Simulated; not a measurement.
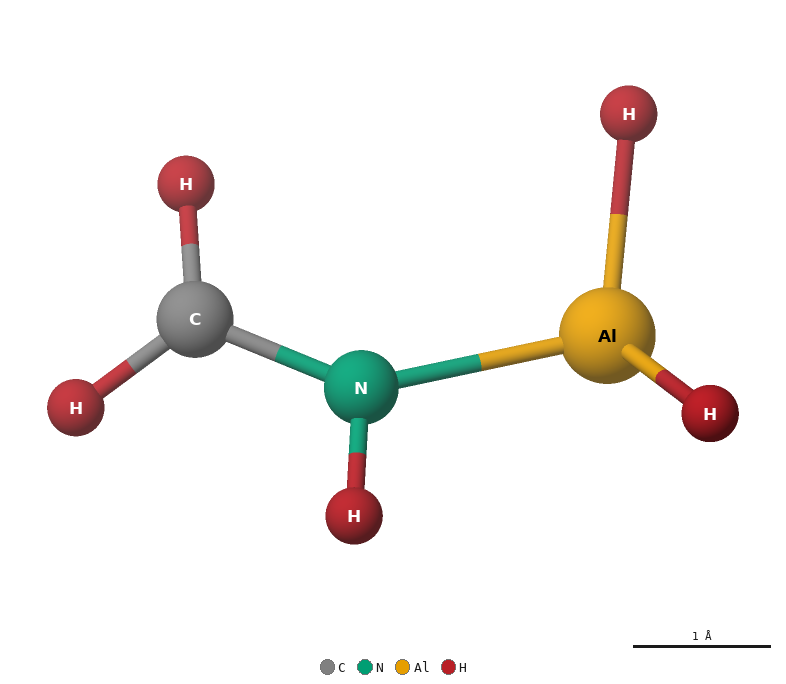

Source: calculation with the program.

Ball-and-stick drawing of a structure.

The species has charge −1 and is a spin singlet.

Description:

Formula CH5AlN(-). The point group is C1. Coordination, clear cases only: 1 N trigonal planar; 1 Al trigonal pyramidal.

The PBE0-D4/def2-TZVPD run behind this (8 atoms in its input) took 31 s of wall time on 2 threads of Arm Neoverse V1. The host was shared with other jobs. The program was a development build.
